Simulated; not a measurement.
# How bonds meet in 68P₂O₅–32SrO (mol %) glass

A 68P₂O₅–32SrO (mol %) glass at 2.84 g/cm³. The cell comes from a melt at 4000 K, run with the pair potential of Pedone and co-workers (2006) and cooled to 300 K at 50 K/ps. After that the atoms were relaxed with RPBE in the fixed cell. At this density RPBE finds a pressure of 2.5 GPa: the cell would rather grow.

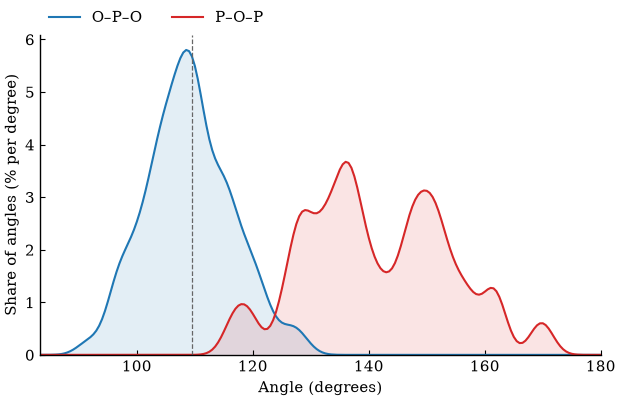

The O–P–O angles average 109.1° with a standard deviation of 7.3°; every P atom has four neighbours, and a regular tetrahedron has 109.5° (dashed). The P–O–P angles average 141.4° with a standard deviation of 12.5°. So the units are much alike, while the way they join varies: that is where the disorder of the network sits. The curves are smoothed by 2°.

Values given without a source come from calculations.

Run time: 12 min on 4 threads of Arm Neoverse N1, shared host (relaxation of atoms, RPBE, Sr6P26O71, 103 atoms, k-mesh 1×1×1, cutoff 420 eV).
